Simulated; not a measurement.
# Formation energy of Na_Zn in ZnS

Na on a Zn site (Na_Zn) in ZnS (F4̄3m), in a supercell of 64 atoms, by PBE. Formation energies are given with chemical potentials of the pure elements. For Zn that is the Zn-rich limit. Other conditions shift all charge states alike, by an amount that depends on the compounds of Na too. Each straight piece belongs to one charge state, whose charge is the slope; dots mark the transition levels.

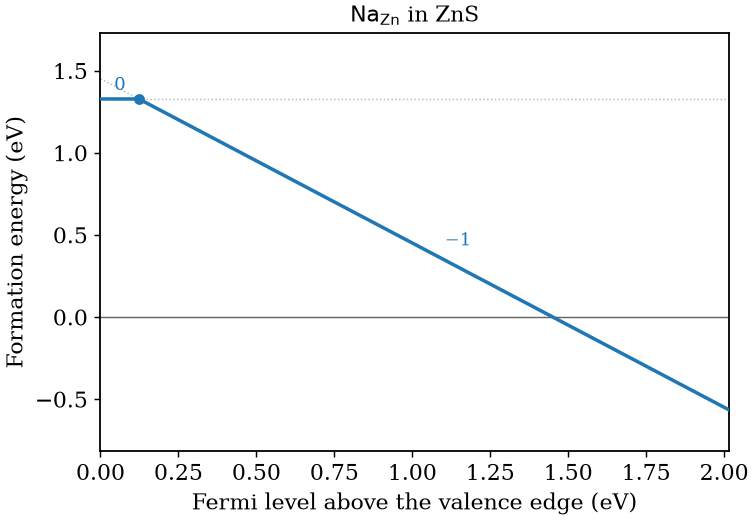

As the Fermi level rises through the gap, the lowest state goes 0 → −1. The transition level is ε(0/−1) = 0.12 eV, counted from the valence edge. ε(0/−1) lies so close to a band edge that a cell of 64 atoms can't tell it from a shallow level. The formation energy is negative above about 1.5 eV; the crystal would take up the defect until the Fermi level leaves that range.

Charge states from 0 to −1 were run. Charged states carry corrections for the periodic images and the potential's zero, of up to 0.24 eV. The gap of 2.02 eV is that of PBE, which is as a rule too small; with a hybrid functional levels can move by several tenths of an eV too. The chemical potential of Na is that of the pure element; where a compound with the host's elements holds it more firmly, the true limit is lower, which raises all these energies alike and leaves the levels alone.

Values given without a source come from calculations.

Measured cost of this study's runs, whether or not they are used above, all on 4 threads of Arm Neoverse V2, shared host:

| run | level | formula | atoms | charge | k-mesh | cutoff | runs | wall time |
| --- | --- | --- | --- | --- | --- | --- | --- | --- |
| relaxation of atoms | PBE, spin-polarised | NaZn31S32 | 64 | 0 | 1×1×1 | 420 eV | 1 | 89 s |
| relaxation of atoms | PBE | NaZn31S32 | 64 | -1 | 1×1×1 | 420 eV | 1 | 40 s |
| SCF | PBE | ZnS | 8 in the unit cell | 0 | 1×1×1 | 420 eV | 1 | 17 s |
| SCF and bands | PBE | ZnS | 2 | 0 | 9×9×9 | 420 eV | 2 | 0.95 to 1.1 s each |
| SCF and fields at the nuclei, from a saved state | PBE, spin-polarised | NaZn31S32 | 64 | 0 | 2×2×2 | 420 eV | 1 | 6.4 min |
| SCF, from a saved state | PBE | NaZn31S32 | 64 | -1 | 2×2×2 | 420 eV | 1 | 2.6 min |
| SCF, from a saved state | PBE, spin-polarised | NaZn31S32 | 64 | 0 | 2×2×2 | 420 eV | 1 | 6.7 min |
| SCF | PBE | ZnS | 64 | 0 | 2×2×2 | 420 eV | 1 | 46 s |
| place-levels (post-processing) | PBE | NaZn31S32 | 64 | 0 | – | – | 1 | 0.2 s |

Each time is that of one step. Some steps read the files of earlier runs, which need not all be listed here.
